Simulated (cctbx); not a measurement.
# What bonding does to the structure factors of SnSe₂

SnSe₂ (space group P3̄m1, No. 164); a = 3.897 Å and c = 6.864 Å. Static structure factors of the conventional cell, from a PBE density from GPAW (a 450 eV cutoff and 6 × 6 × 3 k-points), are set against those of free spherical atoms at the same places. The cell and the atoms were relaxed with PBE first.

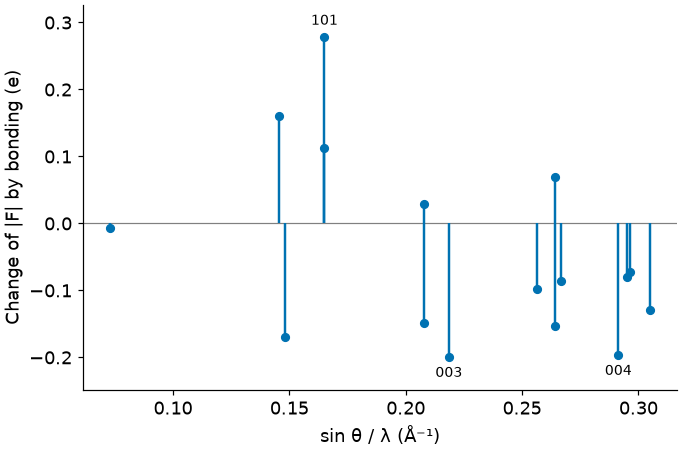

Among the reflections shown the largest change is on 101: |F| goes from 10.18 to 10.45 e, a change of +2.7 %.

```
reflection  d (Å)  free atoms (e)  crystal (e)  change (e)
       001  6.864           56.13        56.12      −0.007
       002  3.432           13.29        13.45       0.161
       100  3.375           14.17        14.00      −0.170
       101  3.029           10.18        10.45       0.278
    1 0 −1  3.029           87.75        87.86       0.112
       102  2.406           54.04        53.89      −0.149
    1 0 −2  2.406           77.24        77.27       0.029
       003  2.288           19.72        19.52      −0.200
```

Values given without a source come from calculations.

Measured cost of this study's runs, whether or not they are used above (SnSe2), on shared hosts:

| program | run | level | atoms | k-mesh | cutoff | hardware | wall time |
| --- | --- | --- | --- | --- | --- | --- | --- |
| GPAW | SCF and density | PBE | 3 | 6×6×3 | 450 eV | 4 MPI ranks of Arm Neoverse V2 | 5.3 s |
| cctbx | structure factors | – | – | – | – | 1 thread of Arm Neoverse V2 | 0.24 s |

Each time is that of one step. Some steps read the files of earlier runs, which need not all be listed here.
